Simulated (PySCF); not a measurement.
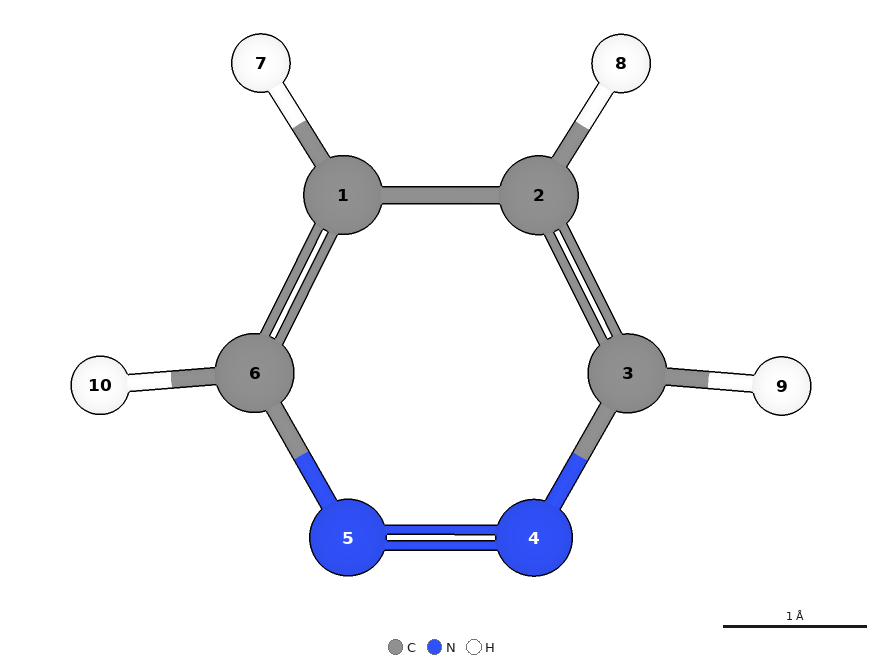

Numbered structure. The geometry was computed by an optimisation with PBE0-D3(BJ)/def2-SVP. No frequency run is at hand to confirm it as a minimum.

Give the bond lengths.

```json
{"bond": "C1–C2", "length (Å)": "1.383", "order": "aromatic"}
{"bond": "C1–C6", "length (Å)": "1.397", "order": "aromatic"}
{"bond": "C1–H7", "length (Å)": "1.092", "order": "single"}
{"bond": "C2–C3", "length (Å)": "1.397", "order": "aromatic"}
{"bond": "C2–H8", "length (Å)": "1.092", "order": "single"}
{"bond": "C3–N4", "length (Å)": "1.329", "order": "aromatic"}
{"bond": "C3–H9", "length (Å)": "1.095", "order": "single"}
{"bond": "N4–N5", "length (Å)": "1.316", "order": "aromatic"}
{"bond": "N5–C6", "length (Å)": "1.329", "order": "aromatic"}
{"bond": "C6–H10", "length (Å)": "1.095", "order": "single"}
```

Time and hardware: the PBE0-D3(BJ)/def2-SVP geometry optimisation behind this (10 atoms in its input) took 31 s of wall time on one thread of Arm Neoverse V2, with a peak memory of 0.41 GiB. The host was shared with other jobs, which can slow a run.
